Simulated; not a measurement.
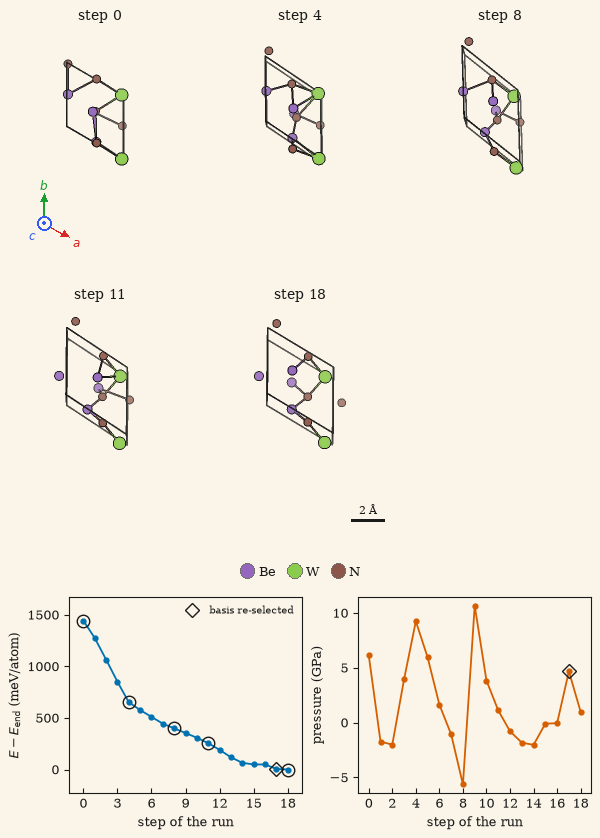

Frames of a relaxation of a crystal of Be3WN4 (a generated structure, set up in P1) (coarse preliminary run), marked on the history of the run. The picture is a ball-and-stick view of the cell of the calculation, seen along the c axis.

Level of theory: DFT PBE, scalar-relativistic, plane waves, PAW. Settings: plane-wave cutoff 420 eV; k-point mesh 6 × 6 × 6; occupations gaussian; smearing width 0.2 eV; no spin polarisation; cell and atoms relaxed; force threshold 0.025 eV/Å; at most 60 steps.

What happens along the run?

The run was cut off at its time limit before the relaxation converged, so the last structure is only a point on the way. The energy falls by 1444 meV per atom in 17 accepted moves (18 points after the start). Largest force component: 3 eV/Å at the start, 0.015 eV/Å at the end. Pressure: 6.14 GPa at the start and 0.99 GPa at the end. At 1 point the geometry stayed and the basis and grid were re-selected for the new cell (energy shift of 43.4 meV per atom at most each time). The largest moves relative to the cell, 0.95 Å, are those of Be and N atoms. Largest moves by element: N 0.95 Å, Be 0.95 Å, W 0.80 Å. Cell: a 4.353 → 5.075 Å (+16.6 %), b 4.275 → 4.173 Å (−2.4 %), c 4.341 → 4.172 Å (−3.9 %), α 110.9° → 90.2°, β 109.6° → 114.2°, γ 108.9° → 114.2°. Volume +17.2 %. Among the contacts that change: Be–N 2.051 → 3.488 Å, Be–N 2.101 → 3.466 Å, Be–N 2.037 → 3.395 Å, N–W 2.117 → 3.440 Å. New near contacts form: Be–N (2.22 → 1.78 Å), Be–N (2.28 → 1.78 Å). Near contacts open: Be–N (2.04 → 3.40 Å), Be–N (2.05 → 3.49 Å), N–W (2.12 → 3.44 Å), N–W (2.21 → 3.37 Å). Bond angles that change, for instance: Be–N–Be 72.5° → 111.7°, Be–N–W 69.3° → 107.1°, N–Be–N 70.9° → 108.2°. The space group (tolerance 0.01 Å) goes from P1 (No. 1) to Fmm2 (No. 42). The run took 7.3 min on 1 thread of Arm Neoverse V1, with other jobs on the host, peak memory 0.45 GiB. Energy changes below include the shifts from bases selected anew. From step 0 to 4: an N atom moves most (0.64 Å), volume +0.4 %, energy −792 meV per atom. From step 4 to 8: a Be atom moves most (0.69 Å), volume +16.2 %, energy −253 meV per atom. From step 8 to 11: a Be atom moves most (0.51 Å), volume +0.3 %, energy −144 meV per atom. From step 11 to 18: a Be atom moves most (0.77 Å), volume +0.2 %, energy −255 meV per atom.

| step | E − E(0), meV/atom | largest force component, eV/Å | pressure, GPa | volume, Å³/atom | note |
| --- | --- | --- | --- | --- | --- |
| 0 | 0.00 | 3.0108 | 6.14 | 7.677 |  |
| 1 | -168.41 | 2.6077 | -1.73 | 7.794 |  |
| 2 | -377.36 | 3.5828 | -2.01 | 7.764 |  |
| 3 | -592.04 | 2.3609 | 3.95 | 7.688 |  |
| 4 | -791.90 | 1.2931 | 9.24 | 7.711 |  |
| 5 | -867.09 | 0.8911 | 5.95 | 8.002 |  |
| 6 | -933.70 | 1.3184 | 1.63 | 8.383 |  |
| 7 | -999.49 | 2.3772 | -1.07 | 8.711 |  |
| 8 | -1045.09 | 2.1490 | -5.63 | 8.956 |  |
| 9 | -1090.35 | 2.0879 | 10.66 | 8.639 |  |
| 10 | -1136.15 | 2.1061 | 3.83 | 8.871 |  |
| 11 | -1188.87 | 1.4846 | 1.11 | 8.981 |  |
| 12 | -1253.66 | 0.9720 | -0.79 | 9.074 |  |
| 13 | -1325.81 | 0.8896 | -1.83 | 9.068 |  |
| 14 | -1379.31 | 0.5591 | -2.03 | 8.922 |  |
| 15 | -1394.72 | 0.0766 | -0.10 | 8.837 |  |
| 16 | -1394.91 | 0.0110 | -0.05 | 8.829 |  |
| 17 | -1438.27 | 0.0273 | 4.67 | 8.829 | same geometry, new basis |
| 18 | -1443.79 | 0.0146 | 0.99 | 8.997 |  |
